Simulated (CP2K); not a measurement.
System: HPbNO₄, space group P1 (No. 1) (cell built by us, not taken from a database).

Starting cell:
```
CELL_PARAMETERS angstrom
3.85778 0.00000 0.00000
-0.04303 5.53506 0.00000
-0.41973 -1.73538 5.78618
ATOMIC_POSITIONS crystal
H 0.10913 0.65718 0.54463
Pb 0.61029 0.52127 0.15100
N 0.91580 0.96263 0.95867
O 0.01384 0.13639 0.88084
O 0.72398 0.01057 0.12858
O 0.00389 0.73732 0.87043
O 0.11927 0.59324 0.37651
```

How it was computed, with CP2K 2026.2: DFT in Gaussian orbitals with a plane-wave density, no spin polarisation; energies at scaled volumes of the given cell, shape and fractions fixed, counted from the fit's minimum, third-order Birch-Murnaghan fit. Level: PBE.

k mesh 7×5×5; occupations Fermi–Dirac; smearing width 0.05 eV; potentials GTH PBE with UZH TZVP basis; density cutoff 8163 eV; program settings ngrids 4, basis sets H TZVP-MOLOPT-PBE-GTH-q1, basis sets Pb TZVP-MOLOPT-PBE-GTH-q4, basis sets N TZVP-MOLOPT-PBE-GTH-q5, basis sets O TZVP-MOLOPT-PBE-GTH-q6.

Describe the result: the energy and pressure against volume. The volume takes the values 16.59, 16.94, 17.30, 17.65, 18.00, 18.36, 18.71 Å³/atom.

A third-order Birch–Murnaghan fit gives V0 = 17.98 Å³/atom, B0 = 72.6 GPa and B′ = 5.1. The energy is 28.40 meV/atom at volume 16.59 Å³/atom and 6.25 meV/atom at 18.71 Å³/atom; the lowest computed point is at volume 18.00 Å³/atom (0.07 meV/atom), in a single well. The pressure falls from 6.99 GPa at volume 16.59 Å³/atom to −2.65 GPa at 18.71 Å³/atom, and changes sign near 17.99 Å³/atom.

```csv
volume (Å³/atom),energy (meV/atom),pressure (GPa)
16.59,28.40,6.99
16.94,15.14,4.95
17.30,6.29,3.11
17.65,1.30,1.45
18.00,0.07,-0.06
18.36,1.75,-1.42
18.71,6.25,-2.65
```

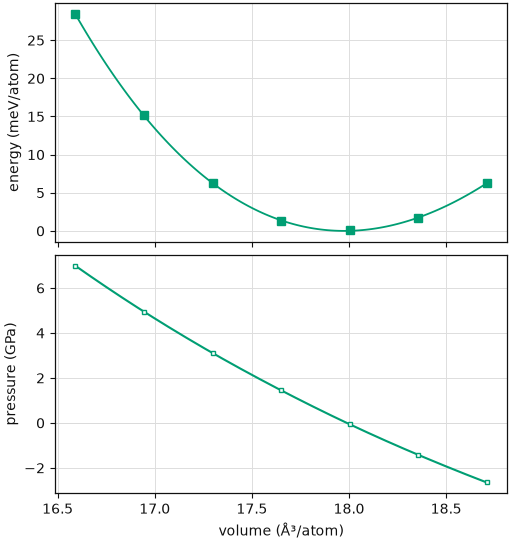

Caveats: spin-orbit coupling left out, heavy elements; shape and atomic fractions are frozen while scaling, which makes layered, chain and framework solids too stiff.

Cost: the PBE equation of state behind this (7 atoms in its input) took 5.6 min of wall time on 4 threads of Intel Xeon Platinum 8259CL (Skylake/Cascade Lake). The host was shared with other jobs, which can slow a run.
